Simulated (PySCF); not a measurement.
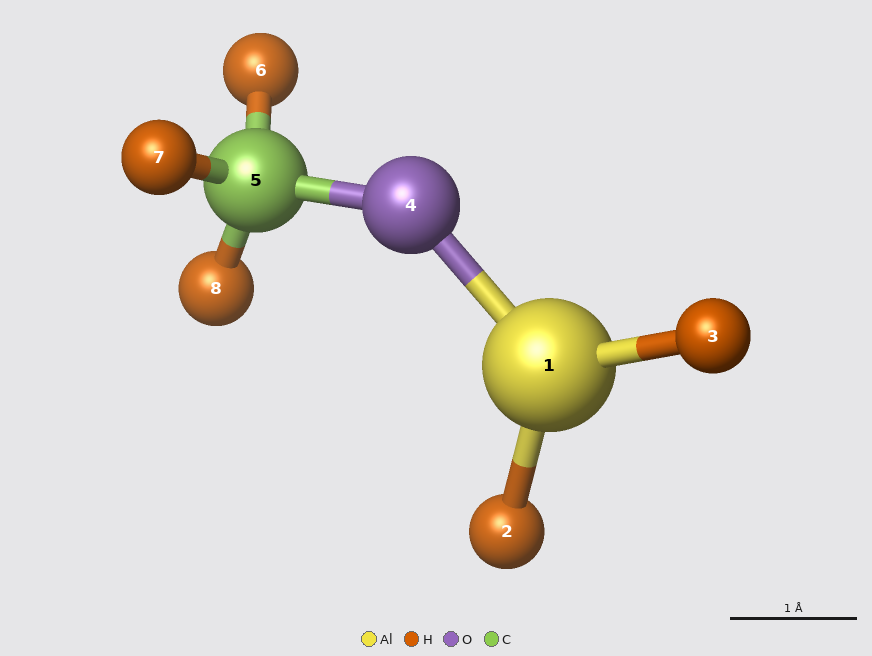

Computed geometry: PBE0-D4/def2-TZVP optimisation. No frequency run is at hand to confirm it as a minimum.

Give these bond angles: H2–Al1–H3, H2–Al1–O4, H3–Al1–O4, Al1–O4–C5, O4–C5–H6, O4–C5–H7, O4–C5–H8, H6–C5–H7, H6–C5–H8, H7–C5–H8.

```json
{"angle": "H2–Al1–H3", "degrees": "125.0"}
{"angle": "H2–Al1–O4", "degrees": "118.7"}
{"angle": "H3–Al1–O4", "degrees": "116.3"}
{"angle": "Al1–O4–C5", "degrees": "134.2"}
{"angle": "O4–C5–H6", "degrees": "110.1"}
{"angle": "O4–C5–H7", "degrees": "110.1"}
{"angle": "O4–C5–H8", "degrees": "112.6"}
{"angle": "H6–C5–H7", "degrees": "107.8"}
{"angle": "H6–C5–H8", "degrees": "108.0"}
{"angle": "H7–C5–H8", "degrees": "108.0"}
```

The PBE0-D4/def2-TZVP relaxation behind this (8 atoms in its input) took 27 s of wall time on 4 threads of Arm Neoverse V1. The host was shared with other jobs.
